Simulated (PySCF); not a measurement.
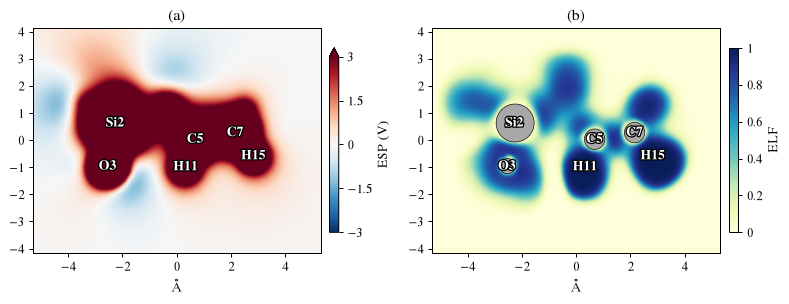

Figure. C$_{3}$H$_{8}$O$_{2}$SSi (SMILES O[SiH](O)SC1CC1). (a) electrostatic potential; (b) ELF on the plane of atoms C5, C7 and H15. Grey discs cover the atomic cores in the ELF map.

Geometry: GFN2-xTB.

The calculation used PySCF, PBE0/pcSseg-1, SCF density, gas phase, non-relativistic.

```xyz
15

O     3.2765    0.2831   -0.9072
Si    1.9233    0.3905   -0.0222
O     1.7032    1.9353    0.3909
S     0.2957   -0.3407   -1.2227
C    -1.0489    0.0786   -0.1034
C    -1.5320   -0.9453    0.8741
C    -2.3780   -0.5717   -0.3053
H     3.4464   -0.4838   -1.4463
H     1.9647   -0.3090    1.2446
H     1.9717    2.6445   -0.1891
H    -1.0111    1.1152    0.1996
H    -1.0575   -1.9147    0.8634
H    -1.8272   -0.6111    1.8574
H    -2.4660   -1.2861   -1.1089
H    -3.2652    0.0230   -0.1469
```

### Interpret the plot.

- The section cuts through Si, O, C and H sites.
- C–C (1.49 Å): the ELF peaks at about 0.90 between the atoms, as expected for a shared electron pair.
- Si–O (1.61 Å): the ELF peaks at about 0.90 between the atoms (a short, strongly polar bond).
- C–H (1.08 Å): the ELF climbs to about 1 towards the hydrogen, as it does in any bond to H; an ordinary covalent bond to hydrogen.
- The ELF also peaks beside O3 and S4, away from the bonds: lone-pair regions.
- Outside the dense part of the molecule the potential is most negative (−1.3 V) near O1, which lies off the plane.

The PBE0/pcSseg-1 NMR shielding run behind this (15 atoms in its input) took 29 s of wall time on one thread of Arm Neoverse V1, with a peak memory of 0.73 GiB. The host was shared with other jobs, which can slow a run.
